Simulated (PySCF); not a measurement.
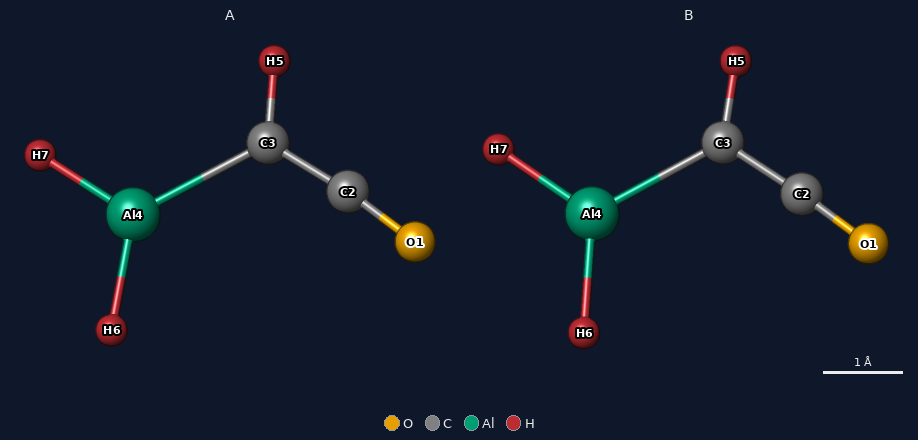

Two geometries of C$_{2}$H$_{3}$AlO, drawn at one scale. One is the start of a relaxation, the other its converged end. Style: ball-and-stick. Shown at a tilt.

All numbers below come from RKS PBE0-D4/def2-TZVP, density fitting in PySCF. 

### Which one is relaxed?

Structure B is the relaxed one. The energy falls by 0.088 eV in 7 geometry steps. H6 moves most after the best rigid fit: 0.18 Å. By element the largest moves are H 0.18 Å, O 0.07 Å, C 0.07 Å, Al 0.01 Å. Some distances before and after: C3–Al4 1.965 → 1.913 Å, Al4–H7 1.542 → 1.581 Å, Al4–H6 1.547 → 1.582 Å, C2–C3 1.294 → 1.309 Å. Among the angles between lasting bonds that change: H6–Al4–H7 115.7° → 123.9°, C3–Al4–H6 124.1° → 118.3°, Al4–C3–H5 118.2° → 123.3°.

Cost: the PBE0-D4/def2-TZVP relaxation behind this (7 atoms in its input) took 2 min of wall time on 2 threads of Arm Neoverse V1. The host was shared with other jobs, which can slow a run.
